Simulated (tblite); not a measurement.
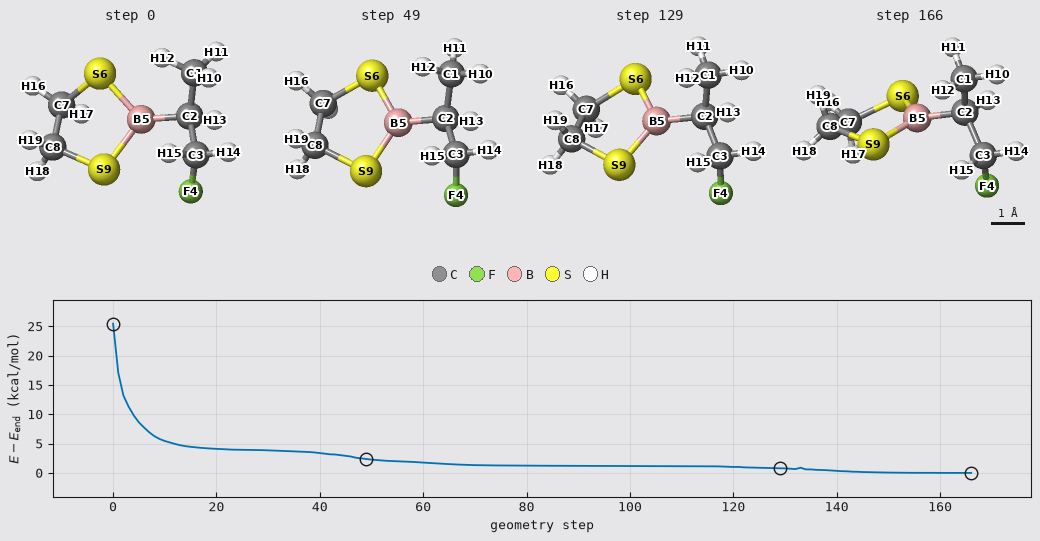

Frames of a relaxation of C$_{5}$H$_{10}$BFS$_{2}$, marked on the history of the run. A ball-and-stick model, seen at a tilt.

The calculation used GFN2-xTB geometry optimisation, gas phase in tblite. 

Describe the path.

The atom that moves furthest after the best rigid fit is S6 (1.67 Å). Largest moves by element: S 1.67 Å, H 1.55 Å, F 0.83 Å, C 0.68 Å, B 0.15 Å. Some distances before and after: B5–S6 1.903 → 1.785 Å, C1–H11 1.133 → 1.087 Å, C1–C2 1.492 → 1.537 Å, C7–H17 1.136 → 1.091 Å. Among the angles between lasting bonds that change: S6–B5–S9 101.2° → 115.0°, F4–C3–H14 114.4° → 106.5°, B5–S9–C8 102.5° → 95.5°. Among other motions, torsion angles change about C2–B5 by about 80°, C1–C2 by about 50°, S6–C7 by about 20°. Over 166 geometry steps the energy falls by 25.5 kcal/mol. From step 0 to 49: H11 moves most (0.68 Å), energy −23.1 kcal/mol. From step 49 to 129: H atoms move most (0.64 Å), energy −1.60 kcal/mol. From step 129 to 166: S and H atoms move most (0.81 Å), energy −0.79 kcal/mol.

The GFN2-xTB geometry optimisation behind this (19 atoms in its input) took 1.2 s (wall time) on one thread of Arm Neoverse V2, with a peak memory of 0.18 GiB. The host was shared with other jobs.
